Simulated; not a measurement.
# YMgSO4: what a guessed cell relaxes into, part 2 of 3

Where does this trial cell of YMgSO4 go when cell and atoms are let free?

DFT PBE, scalar-relativistic, plane waves, PAW. The steps go on from the part before.

## 4. A loose first relaxation

input.yaml reads:

```yaml
crystal:
  lattice:
    - [5.1806803, 0.0, 0.0]
    - [0.0, 5.1806803, 0.0]
    - [0.0, 0.0, 9.10907691]
  atoms:
    - { symbol: "Y", position: [0.0, 0.5, 0.0] }
    - { symbol: "Y", position: [0.5, 0.0, 0.5] }
    - { symbol: Mg, position: [0.5, 0.0, 0.0] }
    - { symbol: Mg, position: [0.0, 0.5, 0.5] }
    - { symbol: S, position: [0.0, 0.0, 0.25] }
    - { symbol: S, position: [0.0, 0.0, 0.75] }
    - { symbol: O, position: [0.23101913, 0.0, 0.13449044], spin: 1.0 }
    - { symbol: O, position: [0.76898087, 0.0, 0.13449044], spin: 1.0 }
    - { symbol: O, position: [0.23101913, 0.0, 0.86550956], spin: 1.0 }
    - { symbol: O, position: [0.76898087, 0.0, 0.86550956], spin: 1.0 }
    - { symbol: O, position: [0.0, 0.23101913, 0.36550956], spin: 1.0 }
    - { symbol: O, position: [0.0, 0.76898087, 0.36550956], spin: 1.0 }
    - { symbol: O, position: [0.0, 0.23101913, 0.63449044], spin: 1.0 }
    - { symbol: O, position: [0.0, 0.76898087, 0.63449044], spin: 1.0 }
basis:
  ecutwfc: 420
kpoints:
  mp_grid: { grid: [4, 4, 2] }
hamiltonian:
  xc: pbe
scf:
  occupations: { method: gaussian, width: 0.1 }
  lower_state_search: "off"
output:
  forces: true
  stress: true
  eigenvalues: true
  populations: true
magnetization:
  spin_polarized: true
relax:
  adjacent_minimum: "off"
  f_tol: 0.04
  max_steps: 70
  cell: { stress_tol: 0.4 }
```

On the command line:

```console
$ dft run input.yaml --threads 1 --pin off --max-ram 2560MiB --backend cpu --events-out ev --progress --plain --runs-dir out
```

The program printed:

```text
Warning: RAYON_NUM_THREADS=1 ignored (pool sized by the plan → 1); use --threads N
Engine: dft, aarch64-unknown-linux-gnu
Pseudopotentials: kind: paw
Pseudopotential: Y, paw, valence charge 11, recommended cutoff 420 eV (normal), Y.paw
Pseudopotential: Mg, paw, valence charge 10, recommended cutoff 420 eV (normal), Mg.paw
Pseudopotential: S, paw, valence charge 6, recommended cutoff 420 eV (normal), S.paw
Pseudopotential: O, paw, valence charge 6, recommended cutoff 420 eV (normal), O.paw
Functional definition: PBE
  parameter kappa = 0.804
  parameter beta = 0.06672455060314922
  exchange = pbe_x(kappa = kappa, mu = beta*pi^2/3)
  correlation = pbe_c(beta = beta)
Crystal: 14 atoms, lattice volume = 244.483 Å³
Basis set: ecut = 420 eV, 4807 PW (Γ), exchange–correlation on 72×72×128 points (8 copies of the dense FFT grid, shifted against one another)
Bands: 69, of which v1, the nominal top of the filled ones, is band 51 counted from 1 (50 counted from 0)
Symmetry: 16 space group operations
Space group: P42/mmc (ITA 131), of the structure as read, at distance tolerance 6.3e-5 Å
Magnetic group: BNS 131.435 (UNI 1095), of the structure as read, at distance tolerance 6.3e-5 Å
k-points: 12 of 32
Non-local potential: Y, projectors of the file, l = 0: 3, l = 1: 2, l = 2: 2, l = 3: 1
Non-local potential: Mg, projectors of the file, l = 0: 3, l = 1: 2, l = 2: 1
Non-local potential: S, projectors of the file, l = 0: 2, l = 1: 2, l = 2: 2
Non-local potential: O, projectors of the file, l = 0: 2, l = 1: 2, l = 2: 1
PAW form: soft (Blöchl's): semilocal exchange-correlation on the pseudo side does not see the compensation charge
PAW one-centre angular grid: Y, 590 points (default); XC on 64 Gauss nodes
PAW one-centre angular grid: Mg, 110 points (default); XC on 64 Gauss nodes
PAW one-centre angular grid: S, 110 points (default); XC on 64 Gauss nodes
PAW one-centre angular grid: O, 110 points (default); XC on 64 Gauss nodes
Initial density: superposition of atomic densities (chi_scale 0.1, normalization cell, long waves kept (reshape's long-wave potential 0.06 eV rms))
Starting moments: Σ|m| = 8 μB on 8 of 14 sites
Initial wavefunctions: pseudopotential atomic-orbital guess
Functional: x = pbe(κ = 0.804, μ = 0.2195149727645171), c = pbe(β = 0.06672455060314922)
SCF iter   1: F=—  HF=-17893.266033 eV  |F-HF|=—  |Δ(HF+E_count)|=         —  Δρ=7.09e-2 (↑7.09e-2 ↓6.75e-2)  dr2=5.84e1  dr2_m=5.09e0  M=0.577 μB ∫|m|=1.868 μB  β_m=0.30  ethr=3.10e-3  ⟨swp⟩=5.9  Hψ=6666  notcnv=0  defer=5
preconditioner: auto → Kerker (q_TF=auto, 2.358 Å⁻¹)  [metal: Δε(μ)=0.006 eV  Ē_g=7.689 eV  σ=0.100 eV  W_gap=0.03  n_scr=46 (ndim 8)  ℏωp=17.5 eV  f_vac=0.084  D(μ)=18.60/eV (n_scr^D=214)]
spin=Collinear: Kerker preconditioning applied to the charge; magnetization (m = ρ↑ − ρ↓) channel mixes plain (no charge-response kernel on spin).
SCF iter   2: F=—  HF=-17886.181280 eV  |F-HF|=—  |Δ(HF+E_count)|=    7.08e0  Δρ=5.13e-2 (↑5.13e-2 ↓4.75e-2)  dr2=2.87e1  dr2_m=2.89e0  M=0.673 μB ∫|m|=1.560 μB  β_m=0.30  ethr=3.10e-3  ⟨swp⟩=3.0  Hψ=3224  notcnv=0  defer=167
SCF iter   3: F=—  HF=-17879.858822 eV  |F-HF|=—  |Δ(HF+E_count)|=    6.32e0  Δρ=2.85e-2 (↑2.85e-2 ↓2.54e-2)  dr2=2.06e0  dr2_m=1.38e0  M=0.912 μB ∫|m|=1.239 μB  β_m=0.30  ethr=3.10e-3  ⟨swp⟩=4.0  Hψ=4155  notcnv=0  defer=148
SCF iter   4: F=—  HF=-17879.910842 eV  |F-HF|=—  |Δ(HF+E_count)|=   5.20e-2  Δρ=2.12e-2 (↑2.12e-2 ↓1.96e-2)  dr2=1.35e0  dr2_m=8.35e-1  M=0.868 μB ∫|m|=1.141 μB  β_m=0.30  ethr=2.02e-3  ⟨swp⟩=2.2  Hψ=2149  notcnv=0  defer=154
SCF iter   5: F=—  HF=-17879.804084 eV  |F-HF|=—  |Δ(HF+E_count)|=   1.07e-1  Δρ=1.66e-2 (↑1.24e-2 ↓1.66e-2)  dr2=2.96e-1  dr2_m=4.12e-1  M=1.139 μB ∫|m|=1.261 μB  β_m=0.30  ethr=1.33e-3  ⟨swp⟩=3.3  Hψ=2615  notcnv=0  defer=161
SCF iter   6: F=—  HF=-17879.876049 eV  |F-HF|=—  |Δ(HF+E_count)|=   7.20e-2  Δρ=1.19e-2 (↑1.19e-2 ↓1.12e-2)  dr2=1.18e-1  dr2_m=2.84e-1  M=1.219 μB ∫|m|=1.320 μB  β_m=0.30  ethr=2.91e-4  ⟨swp⟩=2.8  Hψ=2622  notcnv=0  defer=159
SCF iter   7: F=—  HF=-17879.962627 eV  |F-HF|=—  |Δ(HF+E_count)|=   8.66e-2  Δρ=1.16e-2 (↑1.16e-2 ↓7.22e-3)  dr2=1.78e-1  dr2_m=1.87e-1  M=1.332 μB ∫|m|=1.412 μB  β_m=0.30  ethr=1.15e-4  ⟨swp⟩=2.5  Hψ=2533  notcnv=0  defer=159
Mixer restart at iter 7: flushing history
spin-set hold released at iteration 7 (site moments contracting): the magnetisation degrees of freedom join the quasi-Newton model from the next iteration; the mixer history was flushed
SCF iter   8: F=—  HF=-17880.008712 eV  |F-HF|=—  |Δ(HF+E_count)|=   4.61e-2  Δρ=8.54e-3 (↑8.54e-3 ↓6.21e-3)  dr2=7.84e-2  dr2_m=1.15e-1  M=1.465 μB ∫|m|=1.517 μB  β_m=0.65  ethr=1.15e-4  ⟨swp⟩=2.1  Hψ=1781  notcnv=0  defer=159
SCF iter   9: F=—  HF=-17880.171444 eV  |F-HF|=—  |Δ(HF+E_count)|=   1.63e-1  Δρ=5.61e-3 (↑5.61e-3 ↓7.73e-4)  dr2=1.19e-1  dr2_m=1.84e-2  M=1.826 μB ∫|m|=1.839 μB  β_m=0.82  ethr=7.69e-5  ⟨swp⟩=3.0  Hψ=3097  notcnv=0  defer=159
SCF iter  10: F=—  HF=-17880.186456 eV  |F-HF|=—  |Δ(HF+E_count)|=   1.50e-2  Δρ=1.77e-3 (↑1.77e-3 ↓1.03e-3)  dr2=3.22e-2  dr2_m=7.07e-4  M=1.875 μB ∫|m|=1.883 μB  β_m=0.91  ethr=7.69e-5  ⟨swp⟩=2.2  Hψ=3003  notcnv=0  defer=189
SCF iter  11: F=—  HF=-17880.182233 eV  |F-HF|=—  |Δ(HF+E_count)|=   4.22e-3  Δρ=7.06e-4 (↑7.06e-4 ↓4.63e-4)  dr2=3.15e-3  dr2_m=1.47e-4  M=1.788 μB ∫|m|=1.802 μB  β_m=0.95  ethr=3.15e-5  ⟨swp⟩=2.0  Hψ=2443  notcnv=0  defer=189
SCF iter  12: F=—  HF=-17880.182666 eV  |F-HF|=—  |Δ(HF+E_count)|=   4.33e-4  Δρ=2.93e-4 (↑2.39e-4 ↓2.93e-4)  dr2=7.57e-4  dr2_m=3.52e-5  M=1.761 μB ∫|m|=1.783 μB  β_m=0.97  ethr=3.09e-6  ⟨swp⟩=2.0  Hψ=2339  notcnv=0  defer=189
SCF iter  13: F=—  HF=-17880.182732 eV  |F-HF|=—  |Δ(HF+E_count)|=   6.58e-5  Δρ=1.74e-4 (↑1.74e-4 ↓1.11e-4)  dr2=1.12e-4  dr2_m=2.80e-5  M=1.732 μB ∫|m|=1.769 μB  β_m=0.99  ethr=7.42e-7  ⟨swp⟩=2.0  Hψ=2195  notcnv=0  defer=189
SCF iter  14: F=—  HF=-17880.182849 eV  |F-HF|=—  |Δ(HF+E_count)|=   1.17e-4  Δρ=5.08e-5 (↑5.08e-5 ↓3.99e-5)  dr2=1.31e-5  dr2_m=3.48e-6  M=1.712 μB ∫|m|=1.759 μB  β_m=0.99  ethr=1.10e-7  ⟨swp⟩=2.2  Hψ=2670  notcnv=0  defer=189
SCF iter  15: F=—  HF=-17880.182564 eV  |F-HF|=—  |Δ(HF+E_count)|=   2.84e-4  Δρ=2.43e-5 (↑2.43e-5 ↓2.01e-5)  dr2=1.65e-6  dr2_m=9.17e-7  M=1.699 μB ∫|m|=1.755 μB  β_m=1.00  ethr=1.28e-8  ⟨swp⟩=2.4  Hψ=2549  notcnv=0  defer=190
SCF iter  16: F=—  HF=-17880.182575 eV  |F-HF|=—  |Δ(HF+E_count)|=   1.03e-5  Δρ=1.21e-5 (↑1.21e-5 ↓1.12e-5)  dr2=2.41e-7  dr2_m=2.76e-7  M=1.690 μB ∫|m|=1.753 μB  β_m=1.00  ethr=1.62e-9  ⟨swp⟩=2.9  Hψ=2733  notcnv=0  defer=190
iter 17 did not close the SCF: its close was put off for a magnetic moment that had not settled (scf_convergence_deferred on its scf_iter line)
SCF iter  17: F=-17880.182578 eV  HF=-17880.182578 eV  |F-HF|=1.66e-7  |Δ(HF+E_count)|=   3.52e-6  Δρ=5.67e-6 (↑5.43e-6 ↓5.67e-6)  dr2=9.55e-8  dr2_m=5.50e-8  M=1.683 μB ∫|m|=1.751 μB  β_m=1.00  ethr=9.80e-11  ⟨swp⟩=14.8  Hψ=8648  notcnv=0
iter 18 did not close the SCF: its close was put off for a magnetic moment that had not settled (scf_convergence_deferred on its scf_iter line)
SCF iter  18: F=-17880.182579 eV  HF=-17880.182579 eV  |F-HF|=1.37e-8  |Δ(HF+E_count)|=   6.48e-7  Δρ=3.16e-6 (↑3.16e-6 ↓2.13e-6)  dr2=3.68e-8  dr2_m=9.01e-9  M=1.680 μB ∫|m|=1.751 μB  β_m=1.00  ethr=9.36e-11  ⟨swp⟩=3.0  Hψ=5990  notcnv=0
iter 19 did not close the SCF: its close was put off for a magnetic moment that had not settled (scf_convergence_deferred on its scf_iter line)
SCF iter  19: F=-17880.182579 eV  HF=-17880.182579 eV  |F-HF|=8.24e-9  |Δ(HF+E_count)|=   1.02e-7  Δρ=1.08e-6 (↑7.70e-7 ↓1.08e-6)  dr2=7.74e-9  dr2_m=1.04e-9  M=1.679 μB ∫|m|=1.751 μB  β_m=1.00  ethr=3.61e-11  ⟨swp⟩=2.5  Hψ=5455  notcnv=0
SCF iter  20: F=-17880.182579 eV  HF=-17880.182579 eV  |F-HF|=2.06e-9  |Δ(HF+E_count)|=   1.40e-8  Δρ=6.06e-7 (↑6.06e-7 ↓4.90e-7)  dr2=2.57e-9  dr2_m=3.37e-10  M=1.679 μB ∫|m|=1.751 μB  ethr=7.59e-12  ⟨swp⟩=1.4  Hψ=4074  notcnv=0
SCF 1 converged in 20 iterations: F = -17880.182579 eV  dr2 = 2.57e-9
relax step   1: F+E_penalty+E_count = -17880.18257907 eV  Δ(F+E_penalty+E_count) = +0.000e0 eV  max|allowed force component| = 3.044e0 eV/Å  Δτ_max = 0.0000 Å  P = +1.015 GPa  Ω = 244.483 Å³  (20 SCF iters, dr2 threshold 1.00e-7 eV, accepted)
[... from here on, the SCF cycles and remarks between the steps are left out ...]
relax step   2: F+E_penalty+E_count = -17881.45829593 eV  Δ(F+E_penalty+E_count) = -1.276e0 eV  max|allowed force component| = 2.557e0 eV/Å  Δτ_max = 0.0487 Å  P = -1.445 GPa  Ω = 247.016 Å³  energy of the carried Pulay correction = -6.096e-3 eV  (10 SCF iters, dr2 threshold 1.40e-6 eV, accepted)
relax step   3: F+E_penalty+E_count = -17878.77034369 eV  Δ(F+E_penalty+E_count) = +2.688e0 eV  max|allowed force component| = 8.413e0 eV/Å  Δτ_max = 0.1989 Å  P = +26.671 GPa  Ω = 229.478 Å³  energy of the carried Pulay correction = +3.745e-2 eV  (12 SCF iters, dr2 threshold 1.40e-6 eV, rejected (line search))
relax step   4: F+E_penalty+E_count = -17882.82015531 eV  Δ(F+E_penalty+E_count) = -1.362e0 eV  max|allowed force component| = 1.415e0 eV/Å  Δτ_max = 0.0804 Å  P = -1.917 GPa  Ω = 253.992 Å³  energy of the carried Pulay correction = -2.256e-2 eV  (14 SCF iters, accepted)
relax step   5: F+E_penalty+E_count = -17883.22702393 eV  Δ(F+E_penalty+E_count) = -4.069e-1 eV  max|allowed force component| = 1.279e-1 eV/Å  Δτ_max = 0.0965 Å  P = +0.401 GPa  Ω = 255.920 Å³  energy of the carried Pulay correction = -2.703e-2 eV  (12 SCF iters, dr2 threshold 1.40e-6 eV, accepted)
relax step   6: F+E_penalty+E_count = -17883.23297581 eV  Δ(F+E_penalty+E_count) = -5.952e-3 eV  max|allowed force component| = 7.134e-2 eV/Å  Δτ_max = 0.0135 Å  P = +0.015 GPa  Ω = 256.959 Å³  energy of the carried Pulay correction = -2.943e-2 eV  (9 SCF iters, dr2 threshold 1.40e-6 eV, accepted)
relax step   7: F+E_penalty+E_count = -17883.23304415 eV  Δ(F+E_penalty+E_count) = -6.834e-5 eV  max|allowed force component| = 7.499e-3 eV/Å  Δτ_max = 0.0030 Å  P = +0.039 GPa  Ω = 257.407 Å³  energy of the carried Pulay correction = -3.046e-2 eV  (9 SCF iters, dr2 threshold 3.18e-7 eV, accepted)
relax step   8: F+E_penalty+E_count = -17883.29199230 eV  Δ(F+E_penalty+E_count) = -5.895e-2 eV  max|allowed force component| = 1.157e-2 eV/Å  Δτ_max = 0.0000 Å  P = +0.386 GPa  Ω = 257.407 Å³  stress off target by 8.21e-1 GPa  SCF on the basis re-selected at this cell (its energy is not comparable with the rows above)  (7 SCF iters)
relax step   9: F+E_penalty+E_count = -17883.29569620 eV  Δ(F+E_penalty+E_count) = -3.704e-3 eV  max|allowed force component| = 4.510e-3 eV/Å  Δτ_max = 0.0061 Å  P = +0.078 GPa  Ω = 258.531 Å³  energy of the carried Pulay correction = -2.459e-3 eV  (9 SCF iters, dr2 threshold 1.40e-6 eV, accepted)
relax step  10: F+E_penalty+E_count = -17883.29833828 eV  Δ(F+E_penalty+E_count) = -2.642e-3 eV  max|allowed force component| = 4.713e-3 eV/Å  Δτ_max = 0.0000 Å  P = +0.085 GPa  Ω = 258.531 Å³  stress off target by 2.05e-1 GPa  SCF on the basis re-selected at this cell (its energy is not comparable with the rows above)  (5 SCF iters)
basis re-selected at this cell: Δ(F+E_penalty+E_count) = -2.642e-3 eV, ΔP = +0.006 GPa vs the last step (what re-selecting the basis moved, of the pressure what is left beyond the Pulay correction that the steps carried, after the strain that the cell walked since its last selection, with what the two solves' SCF thresholds leave and, on support functions, any second-order correction that the steps lacked; it is no measure of the basis error at this ecutwfc). This SCF's stress stands 2.05e-1 GPa from its target on what of the cell is left free (relax.cell.stress_tol is 4.00e-1 GPa) and its largest allowed force component is 4.71e-3 eV/Å (relax.f_tol is 4.00e-2 eV/Å): within both
SCF converged after 5 iterations
Magnetization: 1.7333 μB (51.8666 up, 50.1334 down)
Absolute magnetization: 1.7749 μB (∫|ρ↑−ρ↓|, with the PAW one-centre terms)
Spin contamination: 0.0643 ħ² per cell (⟨S²⟩ above its minimum at these occupations)
Per-site moments (μB) at R_I (Å): [(0.505239246400075, 1.3316003601317081), (0.5052392464000763, 1.331600360131708), (0.0010213817519393797, 0.8545584510246742), (0.0010213817519390907, 0.8545584510246739), (0.00019766226356607752, 0.6152431966765249), (0.00019766226356605828, 0.6152431966765249), (0.005094376570497078, 0.6152431966765253), (0.005094376570497017, 0.615243196676525), (0.005094376570497015, 0.6152431966765252), (0.00509437657049711, 0.6152431966765249), (0.005094376570497088, 0.6152431966765252), (0.005094376570497008, 0.6152431966765249), (0.005094376570497068, 0.6152431966765253), (0.005094376570497013, 0.6152431966765253)]
Free energy (F): -17883.298338 eV
Harris-Foulkes:  -17883.298338 eV  (|F-HF|=1.19e-9)
Internal energy: -17883.266491 eV  (E = F + TS)
E sigma→0 (E₀):  -17883.282415 eV
Entropy (-TS):   -0.031847 eV (-2.275 meV/atom)
Fermi energy:    7.114086 eV
--- Per-component energies (eV) ---
  E_band       = -1395.784955
  E_kinetic    = 2409.219248
  E_local      = -10214.610162  (includes V_loc(G=0)·N_el)
  E_nonlocal   = 727.810723
  E_hartree    = 3773.882562
  E_xc         = -1188.042360
  E_vxc        = -1400.124756  (∫ρ·V_xc dr)
  E_paw        = -8705.914174  (= ΣΔE_a)
  E_vpaw       = -465.863727  (= ΣTr[D̂ρ^β])
  E_aug_tail   = 0.019595  (compensation charges beyond the density's cutoff)
  E_ewald      = -4685.631922
  E_smearing   = -0.031847  (= −TS)
  E_closure    = -0.000000  (closes the sum)
  Σ components = -17883.298338   (vs F -17883.298338, Δ=0.00e0)
--- Forces (eV/Å), atoms counted from 1 ---
  atom   1  Y      0.00000000     0.00000000     0.00000000
  atom   2  Y      0.00000000     0.00000000     0.00000000
  atom   3  Mg    -0.00000000     0.00000000     0.00000000
  atom   4  Mg     0.00000000     0.00000000     0.00000000
  atom   5  S      0.00000000     0.00000000     0.00000000
  atom   6  S      0.00000000     0.00000000    -0.00000000
  atom   7  O      0.00471279     0.00000000     0.00190997
  atom   8  O     -0.00471279    -0.00000000     0.00190997
  atom   9  O      0.00471279     0.00000000    -0.00190997
  atom  10  O     -0.00471279    -0.00000000    -0.00190997
  atom  11  O     -0.00000000     0.00471279    -0.00190997
  atom  12  O     -0.00000000    -0.00471279    -0.00190997
  atom  13  O     -0.00000000     0.00471279     0.00190997
  atom  14  O     -0.00000000    -0.00471279     0.00190997
  max |Σ_I F_I| component: 4.16e-17 eV/Å
--- Stress (GPa, compression-positive) ---
        0.024425       0.000000       0.000000
        0.000000       0.024425       0.000000
        0.000000       0.000000       0.204764
  P = ⅓ Tr σ = 0.0845 GPa (0.845 kbar)
--- Band table (eV; the first three rows and the last of 24) ---
  k-point 0 ↑: bands = ["-70.5029", "-70.5029", "-37.9583", "-37.9582", "-37.2722", "-37.2722", "-37.2606", "-37.2606", "-37.2520", "-37.2520", "-20.5152", "-20.4921", "-18.0812", "-18.0812", "-17.9733", "-17.9519", "-17.7677", "-17.7677", "-16.5958", "-16.4874", "-16.1434", "-16.1434", "-16.1138", "-16.1138", "-7.1434", "-6.6773", "-4.4634", "-4.1616", "-3.9764", "-3.9764", "-3.6918", "-3.6918", "-1.3334", "-1.2535", "-0.5842", "-0.3501", "-0.2565", "-0.2565", "-0.1945", "-0.1898", "-0.1334", "-0.1334", "1.5938", "1.8687", "1.9786", "1.9786", "2.2760", "2.2760", "4.6638", "5.6847", "6.7797", "6.7845", "7.4329", "7.6673", "7.7872", "7.8460", "7.8460", "7.9470", "8.0153", "8.0153", "8.1707", "9.2877", "9.2877", "9.5816", "10.2758", "10.8615", "10.9382", "10.9382", "11.0281"]
[... 3 lines left out ...]
--- Relaxed structure (8 steps of the walk, 7 accepted, 2 SCFs on fresh bases) ---
  F+E_penalty+E_count = -17883.29833828 eV   max|allowed force component| = 4.713e-3 eV/Å   (the final SCF, on the basis selected at the relaxed cell)
  cell:  # Å, volume = 258.5308 Å³
    - [5.145262575217592, 1.4361081152774556e-33, 0.0]
    - [1.4361081152774556e-33, 5.145262575217592, 0.0]
    - [0.0, 0.0, 9.765560197273626]
  atoms:
    - { symbol: Y, position: [5.979370108624145e-20, 0.5, -1.7683621207499255e-19] }
    - { symbol: Y, position: [0.5, -1.4870092982863555e-34, 0.5] }
    - { symbol: Mg, position: [0.5, 1.8587616228579396e-35, -1.7683621207499255e-19] }
    - { symbol: Mg, position: [5.979370108624033e-20, 0.5, 0.5] }
    - { symbol: S, position: [5.979370108624042e-20, -7.435046491431777e-35, 0.25] }
    - { symbol: S, position: [5.97937010862405e-20, -7.435046491431777e-35, 0.75] }
    - { symbol: O, position: [0.2315129296303865, -1.3011331360005611e-34, 0.15808872051504205] }
    - { symbol: O, position: [0.7684870703696136, -5.57628486857384e-35, 0.15808872051504205] }
    - { symbol: O, position: [0.2315129296303865, -9.293808114289724e-35, 0.8419112794849579] }
    - { symbol: O, position: [0.7684870703696136, 1.3011331360005603e-34, 0.8419112794849579] }
    - { symbol: O, position: [5.979370108623919e-20, 0.2315129296303865, 0.3419112794849579] }
    - { symbol: O, position: [5.979370108623933e-20, 0.7684870703696136, 0.3419112794849579] }
    - { symbol: O, position: [5.979370108623948e-20, 0.2315129296303865, 0.658088720515042] }
    - { symbol: O, position: [5.979370108623922e-20, 0.7684870703696136, 0.658088720515042] }
--- Löwdin populations: 14 sites ---
  site symbol       q [e]    m [muB]
     0      Y     10.6148     0.8588
     1      Y     10.6148     0.8588
     2     Mg      8.6947    -0.0152
     3     Mg      8.6947    -0.0152
     4      S      3.5395     0.0033
     5      S      3.5395     0.0033
     6      O      6.8418     0.0057
     7      O      6.8418     0.0057
     8      O      6.8418     0.0057
     9      O      6.8418     0.0057
    10      O      6.8418     0.0057
    11      O      6.8418     0.0057
    12      O      6.8418     0.0057
    13      O      6.8418     0.0057
  spilling = 0.015366 (of n_electrons = 102.000000)
```

It took 6.5 min on 1 thread of Arm Neoverse V1, shared host; peak memory 0.74 GiB.

The steps of the relaxation:

| step | energy from step 1 (eV/cell) | largest force component (eV/Å) | pressure (GPa) | volume (Å³) |
| --- | --- | --- | --- | --- |
| 1 | 0.0000 | 3.0437 | 1.02 | 244.48 |
| 2 | -1.2757 | 2.5566 | -1.45 | 247.02 |
| 3 | 1.4122 | 8.4128 | 26.67 | 229.48 |
| 4 | -2.6376 | 1.4150 | -1.92 | 253.99 |
| 5 | -3.0444 | 0.1279 | 0.40 | 255.92 |
| 6 | -3.0504 | 0.0713 | 0.02 | 256.96 |
| 7 | -3.0505 | 0.0075 | 0.04 | 257.41 |
| 8 | -3.1094 | 0.0116 | 0.39 | 257.41 |
| 9 | -3.1131 | 0.0045 | 0.08 | 258.53 |
| 10 | -3.1158 | 0.0047 | 0.08 | 258.53 |

Step 1 is the start. Steps 8, 10 each repeat the geometry before them on a plane-wave basis chosen anew, so the energy can jump there without any move. Step 3 was tried and not accepted.

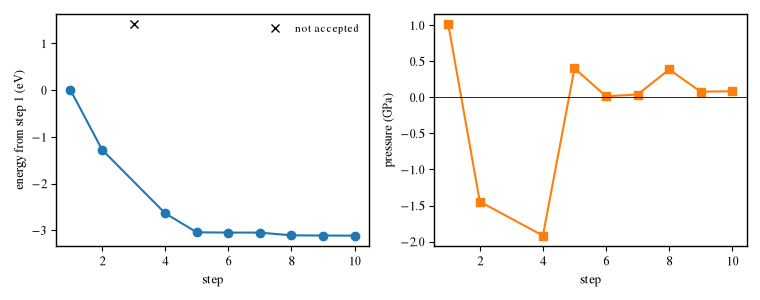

Energy and pressure along the relaxation.

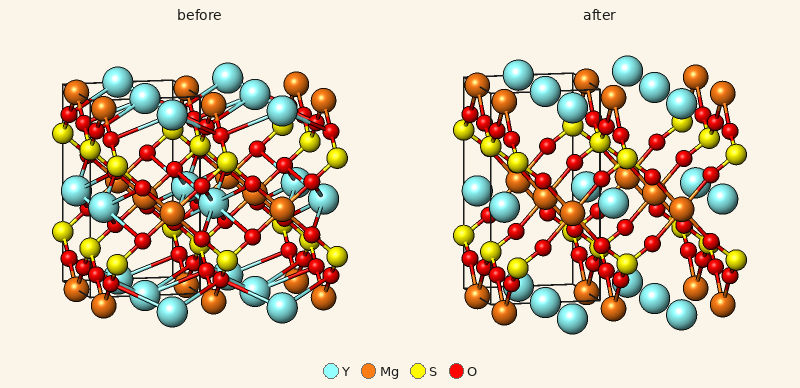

Before and after, at one scale.

|  | before | after | change |
| --- | --- | --- | --- |
| a (Å) | 5.181 | 5.145 | -0.7 % |
| b (Å) | 5.181 | 5.145 | -0.7 % |
| c (Å) | 9.109 | 9.766 | +7.2 % |
| volume (Å³/atom) | 17.46 | 18.47 | +5.7 % |
| shortest distance (Å) | 1.594 | 1.491 | -6.4 % |
| space group (0.01 Å) | P4_2/mmc | P4_2/mmc | same |

The run keeps the 16 symmetry operations of the start, so it could not have lowered the symmetry.

Per atom:

| atom | moment in the atom's sphere (μB) | Löwdin electrons |
| --- | --- | --- |
| Y1 | 0.51 | 10.61 |
| Y2 | 0.51 | 10.61 |
| Mg3 | 0.00 | 8.69 |
| Mg4 | 0.00 | 8.69 |
| S5 | 0.00 | 3.54 |
| S6 | 0.00 | 3.54 |
| O7 | 0.01 | 6.84 |
| O8 | 0.01 | 6.84 |
| O9 | 0.01 | 6.84 |
| O10 | 0.01 | 6.84 |
| O11 | 0.01 | 6.84 |
| O12 | 0.01 | 6.84 |
| O13 | 0.01 | 6.84 |
| O14 | 0.01 | 6.84 |

The Löwdin counts miss 1.57 of the 102 electrons, which the atomic orbitals do not span, so they are no charges.

[end of part 2 of 3]
